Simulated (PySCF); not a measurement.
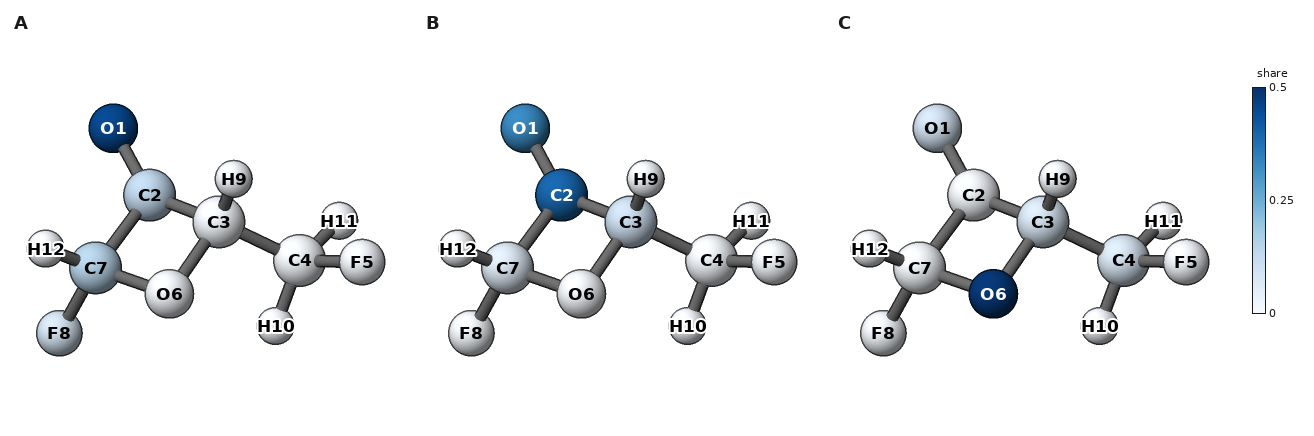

Each panel colours the atoms by their Löwdin share in one orbital (up to four of the largest shares; other atoms are shown as zero). Geometry: a distorted geometry made from a computed GFN2-xTB structure, not a minimum. Level of theory: CAM-B3LYP/def2-SVPD (PySCF 2.14.0).

### The panels show the HOMO−1, HOMO, LUMO, in some order. Which is which?

A: HOMO, −9.78 eV; O1 0.45, C7 0.14, C2 0.13, F8 0.08
B: LUMO, −2.19 eV; C2 0.39, O1 0.33, C3 0.10, C7 0.06
C: HOMO−1, −11.01 eV; O6 0.48, O1 0.09, C3 0.07, C4 0.07

The TDDFT CAM-B3LYP/def2-SVPD run behind this (12 atoms in its input) took 55 s (wall time) on one thread (processor not recorded).
